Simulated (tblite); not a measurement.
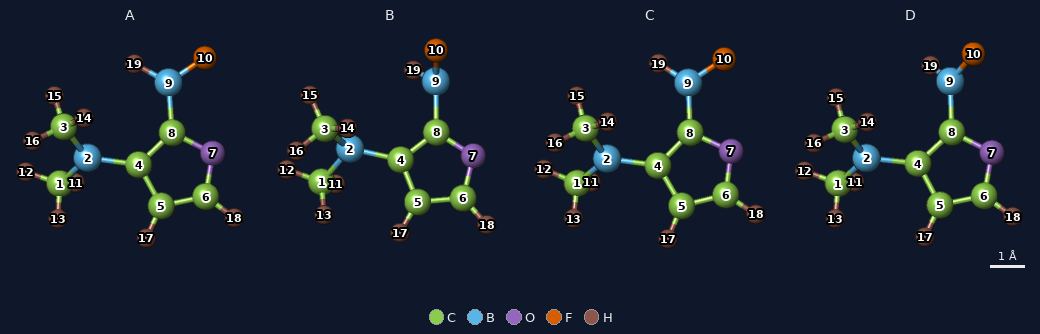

4 geometries from one relaxation of C$_{6}$H$_{9}$B$_{2}$FO, in shuffled order. The picture is a ball-and-stick view, seen face on.

All numbers below come from GFN2-xTB geometry optimisation, gas phase in tblite. 

### Order the frames from highest to lowest energy.

B, D, C, A. They are steps 0, 19, 31, 88, at +1.365 eV, +0.237 eV, +0.075 eV relative to the last. F10 moves most after the best rigid fit: 1.28 Å. By element the largest moves are F 1.28 Å, H 1.23 Å, B 0.35 Å, C 0.22 Å, O 0.12 Å. Some distances before and after: B9–F10 1.456 → 1.322 Å, O7–C8 1.324 → 1.366 Å, C4–C8 1.360 → 1.396 Å, C1–H13 1.124 → 1.090 Å. Among the angles between lasting bonds that change: O7–C6–H18 125.6° → 117.6°, C8–B9–H19 115.4° → 122.9°, B2–C1–H12 107.7° → 113.8°. After 88 geometry steps the energy has fallen by 1.365 eV.

The GFN2-xTB geometry optimisation behind this (19 atoms in its input) took 0.69 s on one thread of Arm Neoverse V1, with a peak memory of 0.18 GiB. The host was shared with other jobs, which can slow a run.
